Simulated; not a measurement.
# States layer by layer in Bi₂Te₃ quintuple layer under 1T-BiTeI

The density of states of Bi₂Te₃ quintuple layer under 1T-BiTeI, projected onto the atoms of each layer (r²SCAN-D4, 18 × 18 k-points in the plane). Symbols along the top name the layers, the dashed line is the valence edge. The brightest or darkest 1 % of values share one colour.

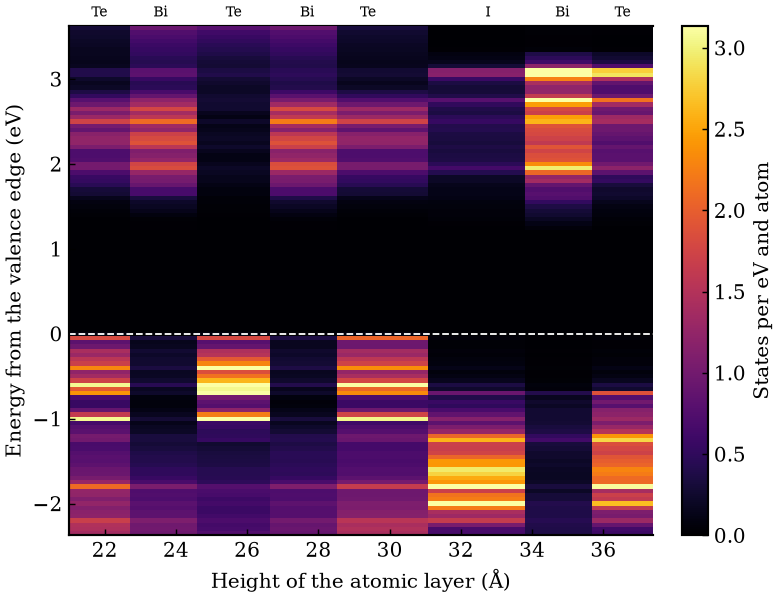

The lower sheet, Bi₂Te₃ quintuple layer, has hardly any states from −0.1 to 1.6 eV, the upper one, 1T-BiTeI, from −0.7 to 1.5 eV. One pair of edges nearly coincides, so the kind of alignment isn't certain. Spin–orbit coupling is left out. Both sheets share one cell in the plane, so at least one of them is strained.

Unless a measurement is named, the values are calculated.

Run time: 8 min on 4 threads of Intel Xeon Platinum 8259CL at 2.50GHz (Skylake/Cascade Lake), shared host (SCF, bands and DOS, r2SCAN-D4, Bi3Te4I, 8 atoms, k-mesh 18×18×1, cutoff 500 eV).
